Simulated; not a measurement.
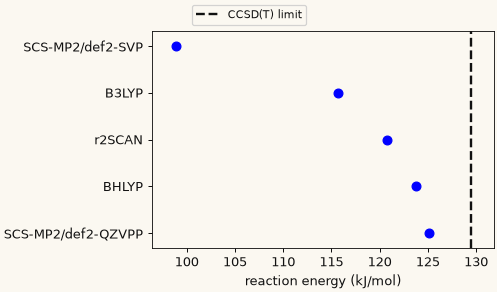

Electronic reaction energy of CH₆BFOSi (BC[SiH](O)F) + H₂O (O) → CH₅BO (BCO) + SiH₃OF (O[SiH2]F) (SMILES in brackets) at several levels (functionals in def2-TZVPP unless a basis is named), isolated molecules at PBE0-D4 triple-zeta geometries, minima by their frequencies, no zero-point or thermal terms. The line is frozen-core CCSD(T) at the basis limit (MP2 extrapolated from triple and quadruple zeta, plus CCSD(T) less MP2 in a smaller set). The distance of SCS-MP2/def2-SVP and SCS-MP2/def2-QZVPP to the limit includes basis error. The limit lies 7.9 kJ/mol from CCSD(T)/def2-TZVPP, so the line itself is uncertain by a part of that.

### What do zero-point energy and temperature add?

Zero-point change 7.0 kJ/mol; at 298.15 K and 1 bar the CCSD(T) limit plus thermal terms gives an enthalpy of reaction of 130.4 and a free energy of 131.8 kJ/mol (harmonic PBE0-D4 modes, ideal gas).

### Give the values.

| level | kJ/mol | less CCSD(T) limit |
| --- | --- | --- |
| SCS-MP2/def2-SVP | 98.8 | −30.6 |
| B3LYP | 115.7 | −13.7 |
| r2SCAN | 120.7 | −8.7 |
| BHLYP | 123.8 | −5.7 |
| SCS-MP2/def2-QZVPP | 125.1 | −4.3 |
| CCSD(T) limit | 129.4 | 0.0 |

Note: one conformer of each flexible molecule.
